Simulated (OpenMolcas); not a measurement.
# CCSD/def2-TZVP (Cholesky decomposition) run of [B2H7]−

What is the energy difference between two shapes of [B2H7]− at CCSD/def2-TZVP (Cholesky decomposition)? 

Program for the calculation: OpenMolcas 26.06.

8 further runs of the same task are left out: 2 that didn't finish, 6 set aside as unsound or not needed.

**1. Starting point**

[B2H7]−: 9 atoms, total charge -1, spin state singlet. Geometry: relaxed at GFN2-xTB.

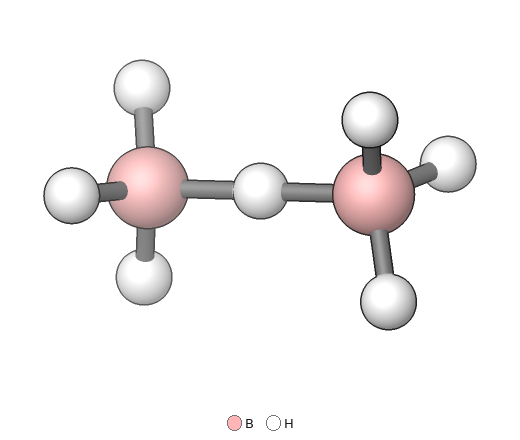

The structure, seen from a chosen angle (boron pink, hydrogen white).

**2. The energy at CCSD/def2-TZVP (Cholesky decomposition)**

run.inp

```
* B2H7 CCSD
&GATEWAY
Coord
9
angstrom
B        0.998980       0.432440      -0.745020
H       -0.001410       0.003060       0.001110
B       -0.997930      -0.431900       0.744300
H        0.693930       1.535020      -1.106020
H        1.967190       0.430160      -0.036430
H        1.091060      -0.342710      -1.656210
H       -1.902880      -0.657850      -0.011110
H       -1.250220       0.453020       1.515040
H       -0.598710      -1.421240       1.294350
Basis
def2-TZVP
Group
NoSym
&SEWARD
Low
&SCF
Charge
-1
PrOrbitals
1 2
&CHCC
Frozen
2
```

Launch:

```console
$ export MOLCAS_MEM=1860
$ pymolcas run.inp > run.log
```

The log of the run:

```text
--- Start Module: gateway ---
[...]
--- Stop Module: gateway /rc=_RC_ALL_IS_WELL_ ---
[...]
      Basis functions          104
[...]
--- Start Module: scf ---
[...]
       Convergence after  12 Iterations
[...]
::    Total SCF energy                                -53.4219734594
[...]
      Total spin, S                                     0.0000000000
[...]
      Total electronic charge=   18.000000
      Total            charge=   -1.000000
[...]
      Dipole Moment (debye):
      Origin of the operator (angstrom)=    0.0004    0.0002   -0.0002
                   X=  1.4155E-02               Y=  8.0113E-03               Z= -1.0547E-02           Total=  1.9385E-02
      Center of Charge (angstrom)
[...]
--- Stop Module: scf /rc=_RC_ALL_IS_WELL_ ---
[...]
--- Start Module: chcc ---
[...]
--- Stop Module: chcc /rc=_RC_ALL_IS_WELL_ ---
[...]
```

Run time: 58 s. Hardware: 1 thread of Arm Neoverse V2, shared host.

**3. The distorted shape at the same level**

run.inp

```
&GATEWAY
  Coord
  9
  angstrom
  B        0.957655       0.402095      -0.938666
  H        0.053493      -0.076023       0.023407
  B       -1.068665      -0.439166       0.710255
  H        0.838650       1.537413      -1.189383
  H        1.881616       0.514240      -0.112808
  H        1.189086      -0.421229      -1.692918
  H       -1.812080      -0.667682       0.002684
  H       -1.155786       0.485514       1.571162
  H       -0.627030      -1.568784       1.390104
  Basis=def2-TZVP
  Group=NoSym

&SEWARD
  Low

&SCF
  Charge=-1
  PrOrbitals=1 2

&CHCC
  Frozen=2
```

Launch:

```console
$ export MOLCAS_MEM=1860
$ pymolcas run.inp > run.log
```

The log of the run:

```text
--- Start Module: gateway ---
[...]
--- Stop Module: gateway /rc=_RC_ALL_IS_WELL_ ---
[...]
      Basis functions          104
[...]
--- Start Module: scf ---
[...]
       Convergence after  12 Iterations
[...]
::    Total SCF energy                                -53.3828280744
[...]
      Total spin, S                                     0.0000000000
[...]
      Total electronic charge=   18.000000
      Total            charge=   -1.000000
[...]
      Dipole Moment (debye):
      Origin of the operator (angstrom)=   -0.0293   -0.0209   -0.0868
                   X= -5.4156E-01               Y=  3.1238E-01               Z= -1.0014E+00           Total=  1.1806E+00
      Center of Charge (angstrom)
[...]
--- Stop Module: scf /rc=_RC_ALL_IS_WELL_ ---
[...]
--- Start Module: chcc ---
[...]
--- Stop Module: chcc /rc=_RC_ALL_IS_WELL_ ---
[...]
```

Wall time 64 s (1 thread of Arm Neoverse V2, shared host).

**4. Outcome**

Level: CCSD/def2-TZVP (Cholesky decomposition), 2 core orbitals frozen.

| quantity | value |
| --- | --- |
| first shape: total energy | -53.74879 Eh |
| first shape: HOMO energy (Hartree–Fock orbitals) | -6.88 eV |
| first shape: LUMO energy (Hartree–Fock orbitals) | 7.61 eV |
| first shape: HOMO–LUMO gap (to an unbound level, set by the basis) | 14.49 eV |
| first shape: correlation energy (2 core orbitals frozen) | -326.8 mEh |
| distorted shape: total energy | -53.71032 Eh |
| distorted shape: HOMO energy (Hartree–Fock orbitals) | -5.96 eV |
| distorted shape: LUMO energy (Hartree–Fock orbitals) | 7.45 eV |
| distorted shape: HOMO–LUMO gap (to an unbound level, set by the basis) | 13.41 eV |
| distorted shape: correlation energy (2 core orbitals frozen) | -327.5 mEh |
| energy change with the atoms displaced | 1.047 eV |

What this shows: With the atoms displaced the energy rises by 1.05 eV (101 kJ/mol). The first shape isn't relaxed at this level, so the change isn't measured from a minimum. Mulliken charges (first shape) of the mean-field density run from -0.18 on B3 to +0.03 on H2. Mulliken charges (distorted shape) of the mean-field density run from -0.23 on B1 to +0.06 on H2.
